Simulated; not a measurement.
# Electrostatic potential of Rb/Ag(111)

A slab of Rb/Ag(111) between vacuum on both sides (PBE, 6 × 6 k-points in the plane). The curve is the electrostatic potential energy of an electron, averaged over planes parallel to the surface; zero is the Fermi level.

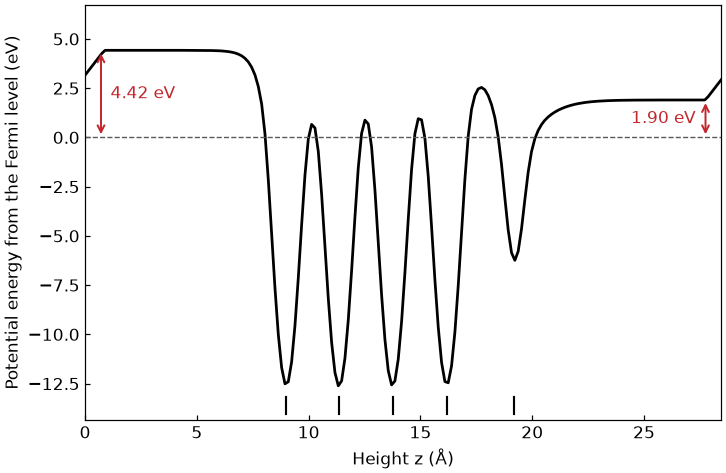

Away from the slab the potential is flat, and its height above the Fermi level is the work function: 1.90 eV on the upper face and 4.42 eV on the lower one. The difference of 2.52 eV is the step that the slab's dipole makes between its two sides. The kink at the cell's edge is the counter-step of the dipole correction. The ticks at the foot mark the five atomic layers, the adsorbate among them, 10.2 Å from the first to the last. There is one Rb atom to 29.0 Å² of surface. Rb sits on the upper face alone, in hcp hollows; whether it would rather sit elsewhere isn't told here. The lower face is bare. Near the atoms the curve depends on how their cores are smoothed; only its flat parts count here. With so few layers the work function can still change by about a tenth of an eV as the slab grows.

Unless a measurement is named, the values are calculated.

Cost of the run (relaxation of atoms and DOS, PBE, RbAg16, 17 atoms, k-mesh 6×6×1, cutoff 420 eV): 5.5 min of wall time on 4 threads of Arm Neoverse N1, shared host.
